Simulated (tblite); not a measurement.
# Energy and gradient calculation of C2H8InN

- system: C2H8InN (InH2(NMe2))
- method: GFN2-xTB, R-SCC (tblite 0.8.0)

The geometry comes from this level: GFN2-xTB.

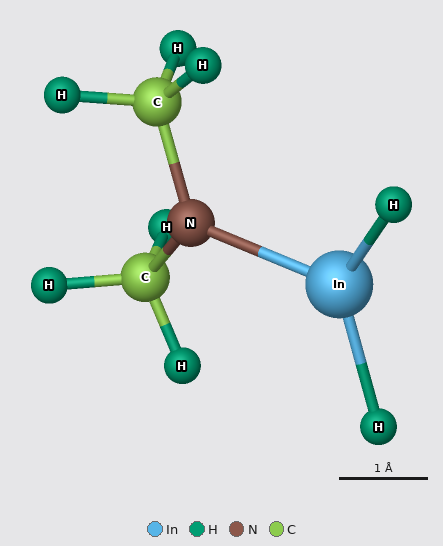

The structure (ball-and-stick view, seen at a tilt). Sticks mark near contacts. Bond lengths as drawn: C–H 1.10 Å, C–N 1.44 Å, H–In 1.72 Å and In–N 2.03 Å.

**Results in brief**

```csv
quantity,value
outcome,converged
total energy,−12.446385 hartree
largest force,0.019 eV/Å
dipole moment,1.02 D
hardware,"1 thread of Arm Neoverse N1, 98 GiB of memory available, shared host"
peak memory,0.069 GiB
```

**Input (job.py)**
```python
import json
import numpy as np
from ase import Atoms
from ase.units import Bohr
from tblite.ase import TBLite
from ase.units import Debye

system = Atoms(["In", "H", "H", "N", "C", "C", "H", "H", "H", "H", "H", "H"], positions=Bohr * np.array([
    [1.891578, 3.240691, -0.049738],
    [4.078275, 3.649534, -2.418283],
    [0.887585, 5.599788, 1.951350],
    [-0.277053, 0.080351, -0.229621],
    [-1.989844, -0.545167, 1.792745],
    [0.534509, -2.064261, -1.700451],
    [-3.797877, -1.217135, 1.031828],
    [-2.349685, 1.158308, 2.915791],
    [-1.231950, -2.023953, 3.044935],
    [1.977750, -1.440784, -3.050471],
    [1.333353, -3.580804, -0.518257],
    [-1.056640, -2.856567, -2.769828],
]))
start = system.get_positions()

system.calc = TBLite(method="GFN2-xTB", charge=0, accuracy=0.1, verbosity=0)
print(f"E: {system.get_potential_energy():.6f} eV")
print(f"Dipole: {np.linalg.norm(system.get_dipole_moment()) / Debye:.4f} D")
for a, q in zip(system, system.get_charges()):
    print(f"{a.symbol}{a.index + 1} {q:+.4f}")
print("Forces (eV/angstrom):")
for a, F in zip(system, system.get_forces()):
    print(f"{a.symbol:<2} {F[0]:11.6f} {F[1]:11.6f} {F[2]:11.6f}")
json.dump(dict(energy=system.get_potential_energy(), forces=system.get_forces().tolist(), dipole=system.get_dipole_moment().tolist(), charges=system.get_charges().tolist(),
               symbols=system.get_chemical_symbols(), start=start.tolist(), final=system.positions.tolist()), open("results.json", "w"))
```

Command:
```bash
python job.py
```

**Log**
```
E: -338.683401 eV
Dipole: 1.0200 D
In1 +0.1647
H2 -0.0576
H3 -0.0576
N4 -0.2424
C5 -0.0198
C6 -0.0200
H7 +0.0352
H8 +0.0556
H9 +0.0253
H10 +0.0559
H11 +0.0254
H12 +0.0352
Forces (eV/angstrom):
In   -0.001912    0.007831    0.012749
H     0.002409    0.002159   -0.002550
H     0.004776   -0.006979   -0.004835
N     0.009308   -0.004039   -0.015887
C     0.004944    0.007551    0.002899
C     0.005055    0.003193    0.013002
H    -0.016028   -0.006913   -0.002370
H     0.004551   -0.004186   -0.010768
H     0.003794   -0.004776    0.005732
H    -0.009744   -0.000797    0.010803
H    -0.006164    0.014526   -0.011393
H    -0.000989   -0.007571    0.002619
```

Run time: the tblite run behind this (12 atoms in its input) took 0.3 s (wall time) on one thread of Arm Neoverse N1. The machine was shared with other jobs, which can slow a run.
